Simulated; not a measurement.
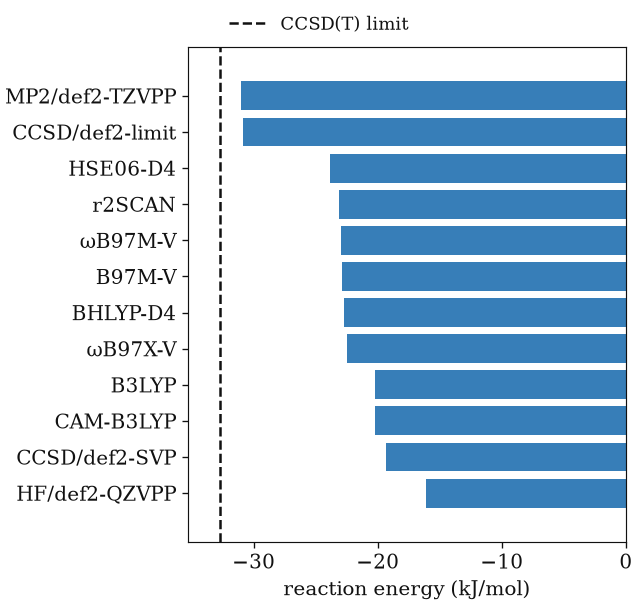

Electronic reaction energy of CH₄AlFO (C[O][AlH][F]) + GaCl₂F ([F][Ga]([Cl])[Cl]) → AlHF₂ ([F][AlH][F]) + CH₃Cl₂GaO (C[O][Ga]([Cl])[Cl]) (SMILES in brackets) at several levels (functionals in def2-TZVPP unless a basis is named), isolated molecules at PBE0-D4 triple-zeta geometries, minima by their frequencies, no zero-point or thermal terms. The line is frozen-core CCSD(T) at the basis limit (MP2 extrapolated from triple and quadruple zeta, plus CCSD(T) less MP2 in a smaller set). No dispersion term is added to r2SCAN, B3LYP and CAM-B3LYP. The distance of MP2/def2-TZVPP and CCSD/def2-SVP to the limit includes basis error.

**What range do the values span, the line included?**

From −32.7 kJ/mol (CCSD(T) limit) to −16.1 kJ/mol (HF/def2-QZVPP).

**What do zero-point energy and temperature add?**

Zero-point change −0.1 kJ/mol; at 298.15 K and 1 bar the CCSD(T) limit plus thermal terms gives an enthalpy of reaction of −32.7 and a free energy of −31.6 kJ/mol (harmonic PBE0-D4 modes, ideal gas).

Known limits of this run: no scalar relativity up to krypton; outer-core shells are correlated without core-valence functions, which makes the correlated values less sure; one conformer of each flexible molecule.
